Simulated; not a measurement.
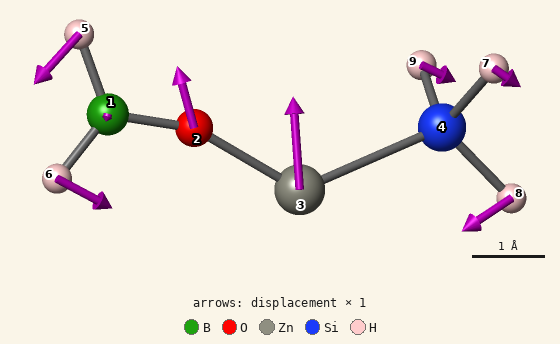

A relaxation of ZnBSiH5O. The starting structure is drawn; purple arrows show the displacements, at their true length. The two geometries are superimposed by the best rigid fit.

Style: ball-and-stick. Shown at a tilt.

The start comes from GFN2-xTB.

Computed with RKS PBE0-D4/def2-TZVP. Set-up: force threshold 0.005 eV/Å; at most 150 steps.

### What did the optimiser do to the structure, and how much energy did it gain?

Over 15 accepted moves (17 points after the start) the energy falls by 47.9 kJ/mol. Largest force component: 0.72 eV/Å at the start, 0.0011 eV/Å at the end. The line search rejected the trial steps at points 8, 12 of the run, counted from 0. The largest move after the best rigid fit is that of Zn3, 1.31 Å. By element the largest moves are Zn 1.31 Å, H 1.00 Å, O 0.90 Å, B 0.11 Å, Si 0.06 Å. Some distances before and after: B1–O2 1.310 → 1.334 Å, Si4–H7 1.469 → 1.488 Å, B1–H5 1.190 → 1.207 Å, Zn3–Si4 2.350 → 2.341 Å. Among the angles between lasting bonds that change: O2–Zn3–Si4 129.4° → 176.7°, B1–O2–Zn3 159.6° → 130.7°, Zn3–Si4–H8 115.8° → 110.5°. Cost: 72 s on 4 threads of AMD EPYC 7R13, on a shared host.
